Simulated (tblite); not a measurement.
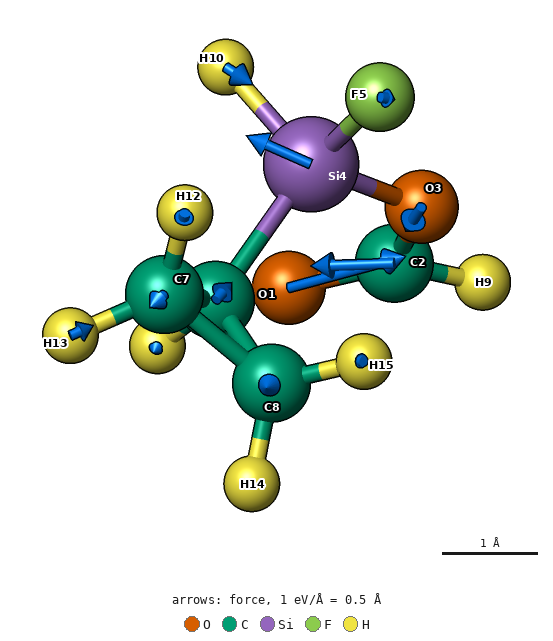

Starting geometry of C4H7FO2Si with the computed forces as blue arrows. The picture is a ball-and-stick view, seen from a free direction.

Method: tblite 0.8.0, GFN2-xTB geometry optimisation, gas phase. 

> What follows when this structure is relaxed?

It isn't relaxed: the largest force vector, on an O atom, is 2.92 eV/Å. The final displacements have little in common with the starting forces (cosine between the two patterns 0.10). The energy falls by 0.218 eV in 82 geometry steps. The largest move after the best rigid fit is that of the F atom, 0.54 Å. By element the largest moves are F 0.54 Å, H 0.42 Å, C 0.23 Å, O 0.20 Å, Si 0.09 Å. Near-neighbour distances that change, for instance: H–Si 1.496 → 1.449 Å, C–O 1.227 → 1.193 Å, C–O 1.337 → 1.310 Å, C–H 1.098 → 1.079 Å. Bond angles that change, for instance: O–Si–F 108.0° → 98.0°, C–Si–H 110.4° → 117.8°, C–O–Si 122.6° → 125.7°. Among other motions, torsion angles change about C–Si by about 25°.

Timing: the GFN2-xTB geometry optimisation behind this (15 atoms in its input) needed 0.79 s of wall time on one thread of Intel Xeon Platinum 8259CL, with a peak memory of 0.18 GiB. The host was shared, so the time is rough.
